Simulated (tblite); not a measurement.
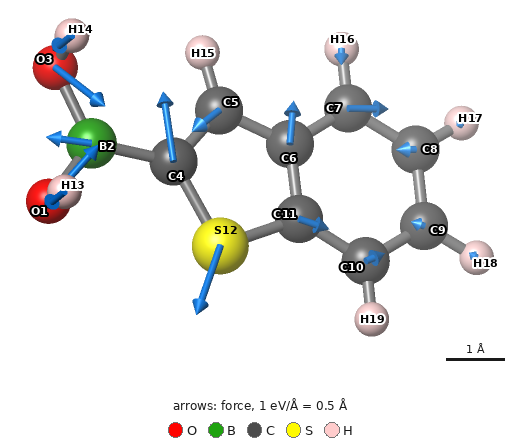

Starting geometry of C8H7BO2S with the computed forces as blue arrows. Style: ball-and-stick. Shown at a tilt.

Theory: tblite 0.8.0, GFN2-xTB geometry optimisation, gas phase. 

Is this structure relaxed? If not, where do the atoms go?

Answer. It isn't relaxed: the largest force vector, on S12, is 2.91 eV/Å. The final displacements follow the starting forces only in part (cosine between the two patterns 0.36). H14 moves most after the best rigid fit: 0.96 Å. Largest moves by element: H 0.96 Å, O 0.41 Å, B 0.29 Å, C 0.20 Å, S 0.16 Å. Among the contacts that change: B2–O3 1.480 → 1.357 Å, O1–B2 1.461 → 1.355 Å, C4–S12 1.685 → 1.750 Å, C11–S12 1.676 → 1.739 Å. Bond angles that change, for instance: B2–O1–H13 103.5° → 117.8°, B2–O3–H14 104.0° → 116.9°, O1–B2–O3 118.8° → 124.2°. Among other motions, torsion angles change about O1–B2 by about 90°, B2–O3 by about 90°. After 69 geometry steps the energy has fallen by 150.3 kJ/mol.
